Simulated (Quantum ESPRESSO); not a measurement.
# 2H-WSSe, 1 layer, stepped through biaxial strain, part 3 of 7

Wanted: a table for 2H-WSSe, 1 layer against biaxial strain, and what can be fitted to it.

Quantum ESPRESSO 7.5; plane-wave DFT, PBE, GBRV ultrasoft pseudopotentials.

So far. Step 2 (Variable-cell relaxation of the reference):  The last row is no step: it is a fresh SCF in the final cell with a new plane-wave basis, -0 meV from the row before. Step 3 (Relaxation with pw.x, -4 %): The relaxation lowers the energy by 16 meV an atom.

## (4) Ground state, -4 %

The self-consistent run of this member.

m0.scf.in reads:

```
&control
  prefix = 'm0.scf'
  outdir = './out'
  pseudo_dir = './pseudo'
  calculation = 'scf'
  tprnfor = .true.
  tefield = .true.
  dipfield = .true.
/
&system
  ibrav = 0
  nat = 3
  ntyp = 3
  ecutwfc = 40
  ecutrho = 200
  occupations = 'smearing'
  smearing = 'fd'
  degauss = 0.002
  edir = 3
  emaxpos = 0.97
  eopreg = 0.04
  eamp = 0.0
  nbnd = 17
/
&electrons
  conv_thr = 1e-09
  mixing_beta = 0.4
  electron_maxstep = 120
  mixing_mode = 'plain'
/
ATOMIC_SPECIES
  Se  78.9710  se_pbe_v1.uspp.F.UPF
  W   183.8400  w_pbe_v1.2.uspp.F.UPF
  S   32.0600  s_pbe_v1.4.uspp.F.UPF
CELL_PARAMETERS angstrom
  3.12089196000000 0.00000000000000 0.00000000000000
  -1.56044598048000 2.70277171968000 0.00000000000000
  0.00000000000000 0.00000000000000 18.60481280800000
ATOMIC_POSITIONS crystal
  Se  0.333333333300 0.666666666700 0.410239127200
  W   0.000000000000 0.000000000000 0.505135053900
  S   0.333333333300 0.666666666700 0.590447620500
K_POINTS automatic
  12 12 1 0 0 0
```

On the command line:

```sh
$ OMP_NUM_THREADS=1 mpirun -n 4 pw.x -nk 4 -in m0.scf.in > m0.scf.out
```

The program printed:

```text
[banner, memory and clock lines left out]
Program PWSCF v.7.5 starts
[citation notice left out]

[...]
bravais-lattice index     =            0
     lattice parameter (alat)  =       5.8976  a.u.
     unit-cell volume          =    1059.0343 (a.u.)^3
     number of atoms/cell      =            3
     number of atomic types    =            3
     number of electrons       =        26.00
     number of Kohn-Sham states=           17
     kinetic-energy cutoff     =      40.0000  Ry
     charge density cutoff     =     200.0000  Ry
     scf convergence threshold =      1.0E-09
     mixing beta               =       0.4000
     number of iterations used =            8  plain     mixing
     Exchange-correlation=  SLA  PW   PBX  PBC
                           (   1   4   3   4   0   0   0)

[...]
PseudoPot. # 1 for Se read from file:
     ./pseudo/se_pbe_v1.uspp.F.UPF
     Pseudo is Ultrasoft + core correction, Zval =  6.0
     Generated by new atomic code, or converted to UPF format
     Using radial grid of  877 points,  6 beta functions with:
                l(1) =   0
                l(2) =   0
                l(3) =   1
                l(4) =   1
                l(5) =   2
                l(6) =   2
     Q(r) pseudized with  8 coefficients,  rinner =    1.300   1.300   1.300
                                                       1.300   1.300

     PseudoPot. # 2 for W  read from file:
     ./pseudo/w_pbe_v1.2.uspp.F.UPF
     Pseudo is Ultrasoft + core correction, Zval = 14.0
     Generated by new atomic code, or converted to UPF format
     Using radial grid of  923 points,  8 beta functions with:
                l(1) =   0
                l(2) =   0
                l(3) =   0
                l(4) =   1
                l(5) =   1
                l(6) =   2
                l(7) =   2
                l(8) =   3
     Q(r) pseudized with  6 coefficients,  rinner =    1.350   1.350   1.350
                                                       1.350   1.350   1.350
                                                       1.350

     PseudoPot. # 3 for S  read from file:
     ./pseudo/s_pbe_v1.4.uspp.F.UPF
     Pseudo is Ultrasoft + core correction, Zval =  6.0
     Generated by new atomic code, or converted to UPF format
     Using radial grid of  907 points,  6 beta functions with:
                l(1) =   0
                l(2) =   0
                l(3) =   1
                l(4) =   1
                l(5) =   2
                l(6) =   2
     Q(r) pseudized with  8 coefficients,  rinner =    1.300   1.300   1.300
                                                       1.300   1.300

     atomic species   valence    mass     pseudopotential
     Se                6.00    78.97100     Se( 1.00)
     W                14.00   183.84000     W ( 1.00)
     S                 6.00    32.06000     S ( 1.00)

     No symmetry found

[...]
number of k points=    74  Fermi-Dirac smearing, width (Ry)=  0.0020
[...]
Dense  grid:    50553 G-vectors     FFT dimensions: (  27,  27, 160)

     Smooth grid:    36231 G-vectors     FFT dimensions: (  24,  24, 144)

     Initial potential from superposition of free atoms

     starting charge      25.8996, renormalised to      26.0000

     negative rho (up, down):  6.416E-02 0.000E+00

     Adding external electric field

     Computed dipole along edir(3) :
        Dipole                0.0077 Ry au,          0.0196 Debye
        Dipole field          0.0001 Ry au,

        Potential amp.       -0.0062 Ry
        Total length         33.7517 bohr

     Starting wfcs are   21 randomized atomic wfcs

     per-process dynamical memory:    65.2 Mb

     Self-consistent Calculation

     iteration #  1     ecut=    40.00 Ry     beta= 0.40
     Davidson diagonalization with overlap
     ethr =  1.00E-02,  avg # of iterations =  2.2

     Threshold (ethr) on eigenvalues was too large:
     Diagonalizing with lowered threshold

     Davidson diagonalization with overlap
     ethr =  4.49E-04,  avg # of iterations =  2.0

     negative rho (up, down):  6.531E-02 0.000E+00

     Adding external electric field

     Computed dipole along edir(3) :
        Dipole               -0.3580 Ry au,         -0.9100 Debye
        Dipole field         -0.0042 Ry au,

        Potential amp.        0.2868 Ry
        Total length         33.7517 bohr

     total energy              =    -226.94112423 Ry
     estimated scf accuracy    <       0.13466624 Ry

     iteration #  2     ecut=    40.00 Ry     beta= 0.40
[...]
negative rho (up, down):  6.550E-02 0.000E+00

[...]
Dipole                0.0177 Ry au,          0.0450 Debye
[...]
total energy              =    -226.91048448 Ry
     estimated scf accuracy    <       0.57477324 Ry

     iteration #  3     ecut=    40.00 Ry     beta= 0.40
[...]
negative rho (up, down):  6.633E-02 0.000E+00

[...]
Dipole               -0.0734 Ry au,         -0.1865 Debye
[...]
total energy              =    -226.97068343 Ry
     estimated scf accuracy    <       0.04512001 Ry

     iteration #  4     ecut=    40.00 Ry     beta= 0.40
[...]
negative rho (up, down):  6.682E-02 0.000E+00

[...]
Dipole               -0.0637 Ry au,         -0.1618 Debye
[...]
total energy              =    -226.97393445 Ry
     estimated scf accuracy    <       0.01022099 Ry

     iteration #  5     ecut=    40.00 Ry     beta= 0.40
[...]
negative rho (up, down):  6.748E-02 0.000E+00

[...]
Dipole               -0.0695 Ry au,         -0.1767 Debye
[...]
total energy              =    -226.97540463 Ry
     estimated scf accuracy    <       0.00070259 Ry

     iteration #  6     ecut=    40.00 Ry     beta= 0.40
[...]
negative rho (up, down):  6.757E-02 0.000E+00

[...]
Dipole               -0.0684 Ry au,         -0.1738 Debye
[...]
total energy              =    -226.97547913 Ry
     estimated scf accuracy    <       0.00002506 Ry

[...]
iteration #  9     ecut=    40.00 Ry     beta= 0.40
[...]
negative rho (up, down):  6.749E-02 0.000E+00

[...]
Dipole               -0.0678 Ry au,         -0.1724 Debye
[...]
total energy              =    -226.97550637 Ry
     estimated scf accuracy    <       0.00000010 Ry

     iteration # 10     ecut=    40.00 Ry     beta= 0.40
[...]
negative rho (up, down):  6.748E-02 0.000E+00

[...]
Dipole               -0.0677 Ry au,         -0.1721 Debye
[...]
total energy              =    -226.97550638 Ry
     estimated scf accuracy    <       0.00000001 Ry

     iteration # 11     ecut=    40.00 Ry     beta= 0.40
[...]
negative rho (up, down):  6.748E-02 0.000E+00

[...]
Dipole               -0.0677 Ry au,         -0.1722 Debye
[...]
total energy              =    -226.97550639 Ry
     estimated scf accuracy    <          2.2E-09 Ry

     iteration # 12     ecut=    40.00 Ry     beta= 0.40
[...]
negative rho (up, down):  6.748E-02 0.000E+00

[...]
Dipole               -0.0678 Ry au,         -0.1723 Debye
[...]
End of self-consistent calculation

          k = 0.0000 0.0000 0.0000 (  4493 PWs)   bands (ev):

   -73.2764 -37.5987 -37.3214 -37.3214 -14.5331 -13.0670  -6.0113  -2.1151
    -1.7608  -1.7608  -0.2455  -0.2455   0.0286   3.8036   3.8036   4.0992
     4.0992

          k = 0.0000 0.0962 0.0000 (  4473 PWs)   bands (ev):

   -73.2749 -37.5934 -37.3488 -37.3276 -14.4088 -13.0038  -5.8546  -2.3632
    -1.9573  -1.6668  -0.4184  -0.4179   0.0585   3.4875   3.7163   3.7941
     4.1677

[...]
the Fermi energy is     1.6218 ev

!    total energy              =    -226.97550639 Ry
     estimated scf accuracy    <          1.0E-10 Ry
     smearing contrib. (-TS)   =      -0.00000000 Ry
     internal energy E=F+TS    =    -226.97550639 Ry

     The total energy is F=E-TS. E is the sum of the following terms:
     one-electron contribution =    -999.78419621 Ry
     hartree contribution      =     500.86797340 Ry
     xc contribution           =     -79.56740019 Ry
     ewald contribution        =     351.50806210 Ry
     electric field correction =       0.00005451 Ry

     convergence has been achieved in  12 iterations

     negative rho (up, down):  6.748E-02 0.000E+00

     Forces acting on atoms (cartesian axes, Ry/au):

     atom    1 type  1   force =     0.00000006    0.00000003   -0.00040915
     atom    2 type  2   force =    -0.00000009   -0.00000005   -0.00002596
     atom    3 type  3   force =     0.00000003    0.00000002    0.00043511

     Total force =     0.000598     Total SCF correction =     0.000041

[...]
```

Elapsed: 40 s, on 4 MPI ranks of Arm Neoverse V1, shared host; peak memory 0.68 GiB.

Read from the output:

```
free energy                          : -3088.1591 eV
Fermi energy                         : 1.622 eV
dipole along the normal              : -0.03587 e·Å
valence top, on the run's zero       : 0.6115 eV
conduction bottom, on the run's zero : 2.209 eV
gap by band count                    : 1.597 eV
```

## (5) Potential by pp.x, -4 %

plot_num = 11 writes the bare and Hartree potential, from which vacuum levels or, in a crystal, the mean potential are read.

m0.pot.in reads:

```
&inputpp
  prefix = 'm0.scf'
  outdir = './out'
  filplot = 'm0.pot.dat'
  plot_num = 11
/
```

On the command line:

```sh
$ OMP_NUM_THREADS=1 mpirun -n 4 pp.x -in m0.pot.in > m0.pot.out
```

The program printed:

```text
[banner, memory and clock lines left out]
Program POST-PROC v.7.5 starts

          URL

     ./out/m0.scf.save/

     IMPORTANT: XC functional enforced from input :
     Exchange-correlation= PBE
                           (   1   4   3   4   0   0   0)
     Any further DFT definition will be discarded
     Please, verify this is what you really want

     negative rho (up, down):  6.748E-02 0.000E+00

     Adding external electric field

     Computed dipole along edir(3) :
        Dipole               -0.0678 Ry au,         -0.1723 Debye
        Dipole field         -0.0008 Ry au,

        Potential amp.        0.0543 Ry
        Total length         33.7517 bohr

     Calling punch_plot, plot_num =  11

     Adding external electric field

     Computed dipole along edir(3) :
        Dipole               -0.0678 Ry au,         -0.1723 Debye
        Dipole field         -0.0008 Ry au,

        Potential amp.        0.0543 Ry
        Total length         33.7517 bohr

     Writing data to file  m0.pot.dat
     Message from routine chdens:
     namelist plot not found or invalid, exiting
```

It took 1.2 s on 4 MPI ranks; peak memory 0.12 GiB; 4.4 s of CPU time.

Read from the output:

| Item | Value |
| --- | --- |
| slope of the potential above | 6.04e-5 eV/Å |
| upper vacuum line continued to the top atoms, over the valence top | 5.656 eV |
| slope of the potential below | -8.67e-5 eV/Å |
| lower vacuum line continued to the bottom atoms, over the valence top | 4.886 eV |
| vacuum level at the upper face over the valence top of the mesh | 5.656 eV |
| vacuum level at the lower face over the valence top of the mesh | 4.887 eV |

Electrostatic potential energy of an electron, with the sawtooth; zero at the highest filled level of the SCF mesh. Potential energy, planar mean against z:

| z (Å) | potential energy, planar mean (eV) |
| --- | --- |
| 0 | 5.08 |
| 1 | 4.89 |
| 2 | 4.89 |
| 3 | 4.89 |
| 4 | 4.89 |
| 5 | 4.86 |
| 6 | 4.44 |
| 7 | -4.14 |
| 8 | -13.1 |
| 9 | -10.4 |
| 10 | -8.13 |
| 11 | -13.9 |
| 12 | 3.49 |
| 13 | 5.56 |
| 14 | 5.65 |
| 15 | 5.66 |
| 16 | 5.66 |
| 17 | 5.66 |
| 18 | 5.66 |

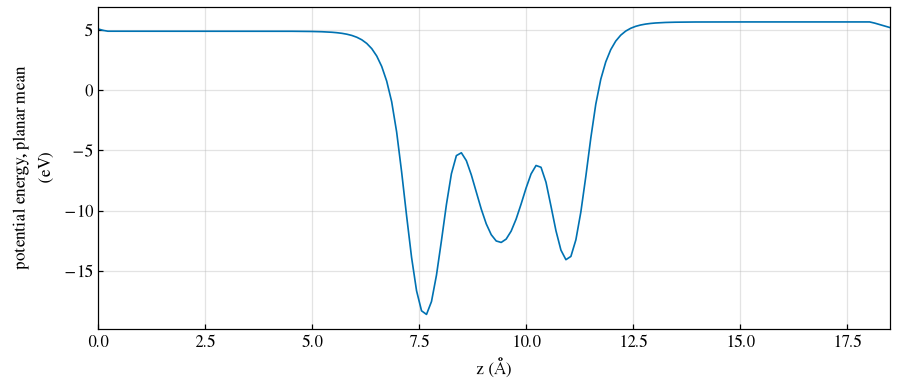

Potential energy, planar mean against z.

(Part 3 of 7 ends here.)

[Logs are printed without paths, hosts, clocks, repeated set-up lines and the standing remarks that a program may print on its own settings, such as how far it seeks lower states.]

[Hosts, paths, dates, database ids (printed as entryN), source tags and the programs' standing remarks are cut or masked in the printed files.]

[Maps of the electrostatic potential energy from the unnamed code leave out the sawtooth potential of an applied field or a dipole correction, so their vacuum need not be flat; planar profiles and work functions include it.]
